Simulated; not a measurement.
**Sr2MoO4 in the K2NiF4 structure: Coulomb interactions for a low-energy model**

How strongly does the rest of the crystal screen the Mo shell of Sr2MoO4 in the K2NiF4 structure?

Method: LDA, without spin polarisation; plane waves, no spin–orbit coupling.

## Step 1: Starting point

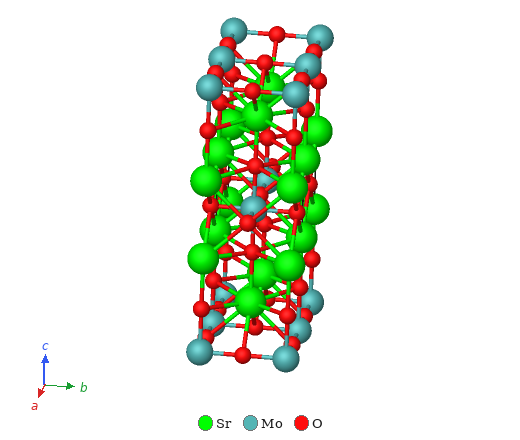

Start, viewed slightly off an axis; strontium green, molybdenum teal, oxygen red. 2×1×1 cells are drawn. This picture shows the conventional cell, with its axes. Some periodic images of atoms are drawn too.

Coordinates:

```cif
data_structure
_symmetry_space_group_name_H-M 'P 1'
_symmetry_Int_Tables_number 1
_cell_length_a 6.9937
_cell_length_b 6.9937
_cell_length_c 6.9937
_cell_angle_alpha 146.950
_cell_angle_beta 146.950
_cell_angle_gamma 47.438
_cell_volume 101.35
loop_
_atom_site_label
_atom_site_type_symbol
_atom_site_fract_x
_atom_site_fract_y
_atom_site_fract_z
_atom_site_occupancy
Sr1 Sr 0.35278 0.35278 0.00000 1
Sr2 Sr 0.64722 0.64722 0.00000 1
Mo3 Mo 0.00000 0.00000 0.00000 1
O4 O 0.00000 0.50000 0.50000 1
O5 O 0.50000 0.00000 0.50000 1
O6 O 0.16274 0.16274 0.00000 1
O7 O 0.83726 0.83726 0.00000 1
```

This cell was built for the study (K2NiF4 prototype, lattice guessed from radii), not taken from an experiment; the compound need not form in this structure.

The cell was relaxed beforehand under PBE with U = 1.3 eV on Mo d, ortho-atomic projectors, from parallel moments.

## Step 2: The self-consistent run

Constrained RPA removes the screening that the model will treat itself, so the target bands must be set apart from the rest. This run gives the bands on the mesh of the screening.

Contents of input.yaml:

```yaml
crystal:
  lattice:
    - [-1.989247623, 1.989247623, 6.402884705]
    - [1.989247623, -1.989247623, 6.402884705]
    - [1.989247623, 1.989247623, -6.402884705]
  atoms:
    - { symbol: Sr, position: [0.35277782, 0.35277782, 0.0] }
    - { symbol: Sr, position: [0.64722218, 0.64722218, 0.0] }
    - { symbol: Mo, position: [0.0, 0.0, 0.0] }
    - { symbol: O, position: [0.0, 0.5, 0.5] }
    - { symbol: O, position: [0.5, 0.0, 0.5] }
    - { symbol: O, position: [0.162742691, 0.162742691, 0.0] }
    - { symbol: O, position: [0.837257309, 0.837257309, 0.0] }
kpoints:
  mp_grid: { grid: [7, 7, 7] }
hamiltonian:
  xc: lda
scf:
  occupations: { method: fermi_dirac, width: 0.1 }
  n_extra_bands: 16
output:
  eigenvalues: true
  hubbard:
    sites: [{ species: Mo, l: d }, { species: O, l: p }]
    band_weights: true
  write_density: true
  write_potential: true
  elf: true
  volumetric_format: npy
magnetization:
  spin_polarized: false
```

Run with:

```sh
> dft run input.yaml --threads 4 --pin off --max-ram 8192MiB --backend cpu --events-out ev --progress --plain --runs-dir out
```

Numbers of over 12 decimals in the logs are rounded to 6 here.

Log:

```text
basis.fft_grid_basis auto: the FFT boxes are laid along the combinations [[1, -1, 0], [0, 1, 0], [1, 0, 1]] of the cell's own vectors, 5.626, 6.994 and 3.978 Å long. The dense box has 40×48×27 points. Along the cell's own vectors, as sized, it would have 48×48×48, 2.13 times as many. Of the 16 symmetry operations that the crystal satisfies within crystal.symmetry.tolerance (time reversal apart; of a slab, those that  [...]
scf.n_extra_bands = 16 over 29 filled bands (N_el = 58.0): the run solves 45 bands
Engine: dft, aarch64-unknown-linux-gnu
Pseudopotentials: kind: paw
Pseudopotential: Sr, paw, valence charge 10, recommended cutoff 420 eV (normal), Sr.paw
Pseudopotential: Mo, paw, valence charge 14, recommended cutoff 420 eV (normal), Mo.paw
Pseudopotential: O, paw, valence charge 6, recommended cutoff 420 eV (normal), O.paw
Functional definition: SPW92
  exchange = slater_x
  correlation = pw_c
Crystal: 7 atoms, lattice volume = 101.348 Å³
Basis set: ecut = 420 eV, 1977 PW (Γ), FFT grids on a1−a2, a2, a1+a3
Bands: 45, of which v1, the nominal top of the filled ones, is band 29 counted from 1 (28 counted from 0)
Symmetry: 16 space group operations
Space group: I4/mmm (ITA 139), of the structure as read, at distance tolerance 4.7e-5 Å
k-points: 40 of 343
Non-local potential: Sr, projectors of the file, l = 0: 3, l = 1: 2, l = 2: 2
Non-local potential: Mo, projectors of the file, l = 0: 3, l = 1: 2, l = 2: 2, l = 3: 1
Non-local potential: O, projectors of the file, l = 0: 2, l = 1: 2, l = 2: 1
PAW form: soft (Blöchl's): semilocal exchange-correlation on the pseudo side does not see the compensation charge
PAW frozen core: Sr, regenerated for the run's functional, and the local potential with it (the file was generated under x = pbe(κ = 0.804, μ = 0.219515), c = pbe(β = 0.066725))
PAW frozen core: Mo, regenerated for the run's functional, and the local potential with it (the file was generated under x = pbe(κ = 0.804, μ = 0.219515), c = pbe(β = 0.066725))
PAW frozen core: O, regenerated for the run's functional, and the local potential with it (the file was generated under x = pbe(κ = 0.804, μ = 0.219515), c = pbe(β = 0.066725))
PAW one-centre angular grid: Sr, 110 points (default); XC on 64 Gauss nodes
PAW one-centre angular grid: Mo, 590 points (default); XC on 64 Gauss nodes
PAW one-centre angular grid: O, 110 points (default); XC on 64 Gauss nodes
Initial density: superposition of atomic densities (neutral atoms: chi_scale 0, normalization atom), corrected by the library's trained network
Initial wavefunctions: pseudopotential atomic-orbital guess
Functional: x = slater, c = lda
[...]
SCF iter   4: F=—  HF=-13960.755661 eV  |F-HF|=—  |Δ(HF+E_count)|=   5.59e-4  Δρ=3.93e-4  dr2=2.69e-4  ethr=5.12e-6  ⟨swp⟩=2.0  Hψ=2022  notcnv=0  defer=254
SCF iter   5: F=—  HF=-13960.755619 eV  |F-HF|=—  |Δ(HF+E_count)|=   4.27e-5  Δρ=2.33e-4  dr2=9.46e-5  ethr=4.64e-7  ⟨swp⟩=2.1  Hψ=2057  notcnv=0  defer=254
SCF iter   6: F=—  HF=-13960.755596 eV  |F-HF|=—  |Δ(HF+E_count)|=   2.25e-5  Δρ=9.35e-5  dr2=8.13e-6  ethr=1.63e-7  ⟨swp⟩=1.8  Hψ=1833  notcnv=0  defer=235
SCF iter   7: F=—  HF=-13960.755595 eV  |F-HF|=—  |Δ(HF+E_count)|=   1.75e-6  Δρ=1.44e-5  dr2=1.38e-7  ethr=1.40e-8  ⟨swp⟩=2.1  Hψ=2216  notcnv=0  defer=235
SCF iter   8: F=-13960.755595 eV  HF=-13960.755595 eV  |F-HF|=7.06e-9  |Δ(HF+E_count)|=   2.13e-8  Δρ=3.02e-6  dr2=9.95e-9  ethr=1.72e-10  ⟨swp⟩=8.8  Hψ=5965  notcnv=0
SCF 1 converged in 8 iterations: F = -13960.755595 eV  dr2 = 9.95e-9
[...]
SCF converged after 8 iterations
Free energy (F): -13960.755595 eV
Harris-Foulkes:  -13960.755595 eV  (|F-HF|=7.06e-9)
Internal energy: -13960.643503 eV  (E = F + TS)
E sigma→0 (E₀):  -13960.699549 eV
Entropy (-TS):   -0.112092 eV (-16.013 meV/atom)
Fermi energy:    11.445072 eV
--- Per-component energies (eV) ---
  E_band       = -297.043885
  E_kinetic    = 1625.600515
  E_local      = -4085.653167  (includes V_loc(G=0)·N_el)
  E_nonlocal   = 757.276012
  E_hartree    = 1355.236972
  E_xc         = -816.089351
  E_vxc        = -925.889864  (∫ρ·V_xc dr)
  E_paw        = -8870.198926  (= ΣΔE_a)
  E_vpaw       = -378.859484  (= ΣTr[D̂ρ^β])
  E_aug_tail   = 0.009990  (compensation charges beyond the density's cutoff)
  E_ewald      = -3928.274321
  E_core_change = 1.448773  (= ΣΔE_core)
  E_smearing   = -0.112092  (= −TS)
  E_closure    = 0.000000  (closes the sum)
  Σ components = -13960.755595   (vs F -13960.755595, Δ=0.00e0)
--- Band table (eV; the first three rows and the last of 40) ---
  k-point 0: bands = [... 25 lower, 8.3402, 8.3735, 8.3735, 9.6431, 10.8375, 10.8375, 12.7624, 13.3603, ... 12 higher]
  k-point 1: bands = [... 25 lower, 7.8241, 8.2456, 8.3402, 10.6159, 10.9841, 11.1664, 13.5192, 14.2904, ... 12 higher]
  k-point 2: bands = [... 25 lower, 7.9155, 8.1227, 8.2988, 11.7233, 11.9837, 12.0297, 14.4788, 15.1086, ... 12 higher]
  k-point 39: bands = [... 25 lower, 7.8797, 8.0106, 8.0974, 10.2234, 11.2993, 11.3908, 13.3157, 13.7941, ... 12 higher]
--- Occupation matrices: 5 shells (Löwdin-built; ε = 2.00e-2, provisional) ---
  Mo2 d_4D: site group D4h (4/mmm)
  Mo2 d_4D -      Tr n = 2.2837  λ = 0.344 0.361 0.515 0.532 0.532  [2× z2 0.50 (Eg 1.00) A1g(0.50) | 3× xz 0.33 (T2g 1.00) Eg(0.67)]
  O3 p_2P: site group D2h (mmm)
  O3 p_2P -      Tr n = 2.5165  λ = 0.804 0.852 0.861  [x 1.00 B2u(1.00) | 2× z 0.50 B1u(0.50)]
  O4 p_2P: site group D2h (mmm)
  O4 p_2P -      Tr n = 2.5165  λ = 0.804 0.852 0.861  [y 1.00 B2u(1.00) | 2× z 0.50 B1u(0.50)]
  O5 p_2P: site group C4v (4mm)
  O5 p_2P -      Tr n = 2.6191  λ = 0.842 0.889 0.889  [z 1.00 A1(1.00) | 2× x 0.50 E(1.00)]
  O6 p_2P: site group C4v (4mm)
  O6 p_2P -      Tr n = 2.6191  λ = 0.842 0.889 0.889  [z 1.00 A1(1.00) | 2× x 0.50 E(1.00)]
  Tr n, λ and their labels are of the run-group-symmetrised matrices; stabiliser: 32 of 32 elements of G0×{1,Θ} (closed), max defect 1.4e-15 at τ = 4.2e-3
```

It took 6 s on 4 threads of Arm Neoverse V1, shared host; peak memory 0.48 GiB.

Groups of bands that stay apart from their neighbours at every point of the mesh, lie near the Fermi energy and have the count of the wanted orbitals are tried as targets.

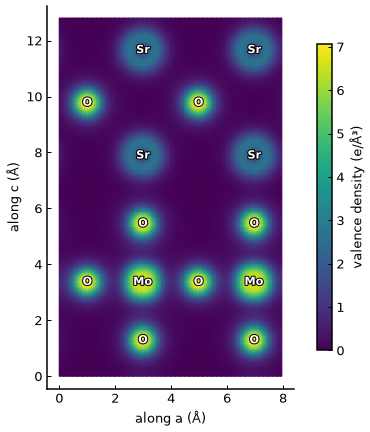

Valence density in the ac plane of the conventional cell at fractional y = 0.000, with atoms of Sr and Mo and O within 0.2 Å of it. It is the smooth field of the valence electrons, not physical close to the nuclei. The map starts off the cell's origin, so that atoms lie inside it.

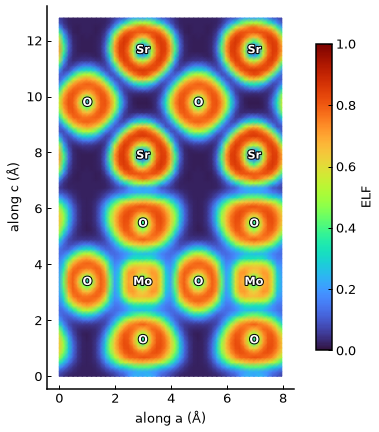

ELF in the ac plane of the conventional cell at fractional y = 0.000, with atoms of Sr and Mo and O within 0.2 Å of it. It is the smooth field of the valence electrons, not physical close to the nuclei. The map starts off the cell's origin, so that atoms lie inside it.

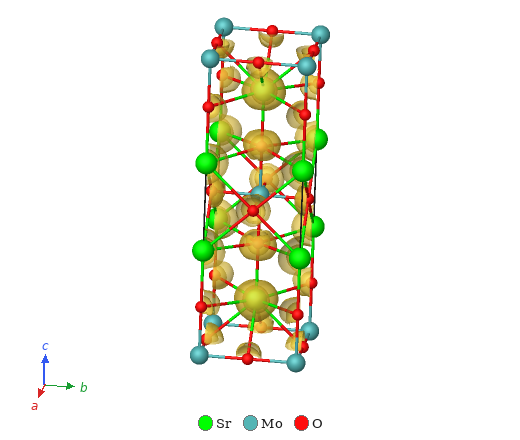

Surface of ELF = 0.78.

## Step 3: Target: t2g, bands v1 to c2 (loose bound)

Three bands of the xy, yz and zx orbitals make a small model; the other d bands and the ligand bands still screen. The screening is solved for all empty bands at once, to a loose bound.

Edit input.yaml of step 2 so:

```diff
@@ -22,9 +22,7 @@
   eigenvalues: true
-  hubbard:
-    sites: [{ species: Mo, l: d }, { species: O, l: p }]
-    band_weights: true
-  write_density: true
-  write_potential: true
-  elf: true
-  volumetric_format: npy
+  crpa:
+    kmesh: [7, 7, 7]
+    target_bands: [v1, c2]
+    projections: [{ species: Mo, l: d, orbitals: [dxz, dyz, dxy] }]
+    accuracy: low
 magnetization:
```

Log:

```text
[...]
Crystal: 7 atoms, lattice volume = 101.348 Å³
Basis set: ecut = 420 eV, 1977 PW (Γ)
Bands: 45, of which v1, the nominal top of the filled ones, is band 29 counted from 1 (28 counted from 0)
Symmetry: 16 space group operations
[...]
k-points: 40 of 343
[...]
SCF iter   1: F=—  HF=-13960.806248 eV  |F-HF|=—  |Δ(HF+E_count)|=         —  Δρ=1.57e-2  dr2=2.12e-1  ethr=1.77e-3  ⟨swp⟩=7.7  Hψ=9114  notcnv=0  defer=102
[...]
SCF iter   8: F=-13960.755595 eV  HF=-13960.755595 eV  |F-HF|=5.98e-9  |Δ(HF+E_count)|=   1.56e-8  Δρ=2.85e-6  dr2=8.41e-9  ethr=1.72e-10  ⟨swp⟩=8.8  Hψ=6029  notcnv=0
SCF 1 converged in 8 iterations: F = -13960.755595 eV  dr2 = 8.41e-9
[...]
NSCF: frozen V_eff on 40 k-points
[...]
cRPA screening: q 1/343
cRPA screening: q 2/343
cRPA screening: q 6/343 (q-point 3)
cRPA screening: q 10/343 (q-point 4)
cRPA screening: q 14/343 (q-point 8)
cRPA screening: q 22/343 (q-point 9)
cRPA screening: q 38/343 (q-point 10)
cRPA screening: q 54/343 (q-point 11)
cRPA screening: q 62/343 (q-point 15)
cRPA screening: q 70/343 (q-point 16)
[...]
cRPA screening: q 326/343 (q-point 136)
cRPA screening: q 330/343 (q-point 137)
cRPA screening: q 338/343 (q-point 173)
cRPA screening: q 340/343 (q-point 179)
SCF converged after 8 iterations
Free energy (F): -13960.755595 eV
[...]
Internal energy: -13960.643504 eV  (E = F + TS)
E sigma→0 (E₀):  -13960.699550 eV
Entropy (-TS):   -0.112092 eV (-16.013 meV/atom)
Fermi energy:    11.445072 eV
[...]
--- Band table (eV; the first three rows and the last of 40) ---
  k-point 0: bands = [... 25 lower, 8.3402, 8.3735, 8.3735, 9.6431, 10.8375, 10.8375, 12.7624, 13.3603, ... 12 higher]
  k-point 1: bands = [... 25 lower, 7.8241, 8.2456, 8.3402, 10.6159, 10.9841, 11.1664, 13.5192, 14.2904, ... 12 higher]
  k-point 2: bands = [... 25 lower, 7.9155, 8.1227, 8.2988, 11.7233, 11.9837, 12.0297, 14.4788, 15.1086, ... 12 higher]
  k-point 39: bands = [... 25 lower, 7.8797, 8.0106, 8.0974, 10.2234, 11.2993, 11.3908, 13.3157, 13.7941, ... 12 higher]
--- cRPA (band scheme, projected local orbitals): target bands 29..31 (1-based), 3 Wannier function(s), 7×7×7 mesh, 62 bands' worth read of 67 solved, ecut_chi 136.0 eV, v(q+G=0) probe_charge, pair densities all_electron ---
  χ-basis size per q: N_G = 348..385
  window electrons = 2.0000, filled by tetrahedron_uncorrected; constrained ε̄⁻¹(q = 0, 0) head = 0.213293; min gauge Gram eig = 0.5801
  Kanamori averages over each shell's own Wannier functions (sites counted from 0, functions from 1):
    Site 2, 4D, 3 of 5 d orbitals (Wannier functions 1, 2, 3; wannier90's mr 2, 3, 5):
      screened: U = 2.7272 eV, U' = 2.1626 eV, J = 0.2647 eV
      screened, to within: U = 4.7e-2 eV, U' = 4.7e-2 eV, J = 5.2e-3 eV
      bare: V = 11.0044 eV, V' = 10.1463 eV, J = 0.3751 eV
  Hermiticity witness max|P − P†| over intra, direct and exchange elements: 1.07e-14 eV (screened), 3.04e-23 eV (bare)
  Reality witness max|Im| over intra, direct and exchange elements: 4.35e-20 eV (screened), 1.69e-19 eV (bare)
```

Wall time 27 min (4 threads); peak memory 1.6 GiB; 1.8 h of CPU time.

On average 67 % of these bands' weight lies on the d shell and 24 % on ligand p.

crpa.toml:

```text
format = "dft-crpa/5"
scheme = "band"
gauge = "projected_orbitals"
pair_densities = "all_electron"
channels = "unpolarised"
target_bands = [29, 31] # 1-based inclusive; [v1, c2]
n_wann = 3
kmesh = [7, 7, 7]
coulomb_singularity = "probe_charge" # how the value at q + G = 0 is made
n_bands = 62 # of the sum over states
n_bands_solved = 67 # n_bands and the guard bands above it
multiplets_cut = [] # where n_bands ends inside a multiplet, whose members the sum reads at an even weight
ecut_chi_ev = 136.0 # of the sum over states
n_g_chi_min = 348 # of the sum over states
n_g_chi_max = 385 # of the sum over states
occupation_method = "tetrahedron_uncorrected" # the fill of the pass's bands
window_electrons = 1.9999999999999962
eps_inv_head = 0.21329327252808847 # over all bands where the run has bounds, under no bound itself
head_ev = 0.24577408822607855 # what the value at q + G = 0 adds to the screened u_ev, u_prime_ev and u_bar_ev
gauge_min_gram_eig = 0.5800741802627916
accuracy = "low"
bounded_pairs = "on_site"
relative_bound_asked = 0.05 # of a bounded pair's interaction with itself less a negative term about q + G = 0
relative_bound = 0.03942178559931055 # the widest that a transfer ended at; inf where a lower bound tells none
atom_cut_share = 0.015862954293093222 # the most of relative_bound that the cut of the atoms' weakest response takes off q + G = 0
n_iterations_per_q = [1, 1, 1, 1, 1, 1, 1, 1, 1, 1, 1, 1, 1, 1, 1, 1, 1, 1, 1, 1, 1, 1, 1, 1, 1, 1, 1, 1, 1, 1, 1, 1, 1, 1, 1, 1, 1, 1, 1, 1, 1, 1, 1, 1, 1, 1, 1, 1, 1, 1, 1, 1, 1, 1, 1, 1, 1, 1, 1, 1, 1, 1, 1, 1, 1, 1, 1, 1, 1, 1, 1, 1, 1, 1, 1, 1, 1, 1, 1, 1, 1, 1, 1, 1, 1, 1, 1, 1, 1, 1, 1, 1, 1, 1, 1, 1, 1, 1, 1, 1, 1, 1, 1, 1, 1, 1, 1, 1, 1, 1, 1, 1, 1, 1, 1, 1, 1, 1, 1, 1, 1, 1, 1, 1, 1, 1, 1, 1, 1, 1, 1, 1, 1, 1, 1, 1, 1, 1, 1, 1, 1, 1, 1, 1, 1, 1, 1, 1, 1, 1, 1, 1, 1, 1, 1, 1, 1, 1, 1, 1, 1, 1, 1, 1, 1, 1, 1, 1, 1, 1, 1, 1, 1, 1, 1, 1, 1, 1, 1, 1, 1, 1, 1, 1, 1, 1, 1, 1, 1, 1, 1, 1, 1, 1, 1, 1, 1, 1, 1, 1, 1, 1, 1, 1, 1, 1, 1, 1, 1, 1, 1, 1, 1, 1, 1, 1, 1, 1, 1, 1, 1, 1, 1, 1, 1, 1, 1, 1, 1, 1, 1, 1, 1, 1, 1, 1, 1, 1, 1, 1, 1, 1, 1, 1, 1, 1, 1, 1, 1, 1, 1, 1, 1, 1, 1, 1, 1, 1, 1, 1, 1, 1, 1, 1, 1, 1, 1, 1, 1, 1, 1, 1, 1, 1, 1, 1, 1, 1, 1, 1, 1, 1, 1, 1, 1, 1, 1, 1, 1, 1, 1, 1, 1, 1, 1, 1, 1, 1, 1, 1, 1, 1, 1, 1, 1, 1, 1, 1, 1, 1, 1, 1, 1, 1, 1, 1, 1, 1, 1, 1, 1, 1, 1, 1, 1, 1, 1, 1, 1, 1, 1, 1, 1, 1, 1, 1, 1, 1, 1, 1, 1, 1, 1] # Sternheimer iterations of each transfer, or of the one that it is turned from
solved_q = [0, 1, 2, 3, 7, 8, 9, 10, 14, 15, 16, 20, 21, 22, 23, 26, 57, 58, 62, 64, 65, 68, 74, 75, 80, 81, 86, 87, 88, 92, 93, 94, 117, 123, 129, 130, 135, 136, 172, 178] # counted from 0 in that order: the transfers that were solved themselves
n_responses = 8125 # of points of the mesh and spins, over the transfers in solved_q
omitted_band_gap_ev = 17.895738992770198 # the levels above the bands read over the highest of their spin channel that holds electrons, at the least
largest_band_residual_ev = 4.540680532202912e-6
dielectric_floor = 0.9057052694050532 # under the dielectric matrices' eigenvalues off q + G = 0

[[shells]]
site = 2 # counted from 0, as a deck's `site` is
l = "d"
label = "4D" # of the pseudo-atomic shell
wannier_functions = [1, 2, 3] # counted from 1, as the tensor files' indices are
mr = [2, 3, 5] # each function's real harmonic by wannier90's number, 1 to 2l+1, in the order of wannier_functions

[shells.screened]
u_ev = 2.72717582637611
u_prime_ev = 2.1625694092933814
j_ev = 0.26465454910849057

[shells.screened_half_width]
u_ev = 0.046724615430773386
u_prime_ev = 0.04664915462380436
j_ev = 0.005145619252543538

[shells.bare]
v_ev = 11.004423884044584
v_prime_ev = 10.146253297458008
j_ev = 0.37511961915927877
```

```
shell  U (eV)  U′ (eV)  J (eV)  bare U (eV)  bare J (eV)
Mo3 d    2.73     2.16    0.26        11.00         0.38
```

[end of part 1 of 2]

[Logs and program files are shortened in this print: banners, set-up blocks, solver, clock and traceback lines can be left out without a mark of their own.]

[Logs are printed without paths, hosts, clocks, repeated set-up lines and the standing remarks that a program may print on its own settings, such as how far it seeks lower states.]

[Hosts, paths, dates, database ids (printed as entryN), source tags and the programs' standing remarks are cut or masked in the printed files.]

[Where a cell is said to come from a database of computed structures, the database is the Materials Project.]
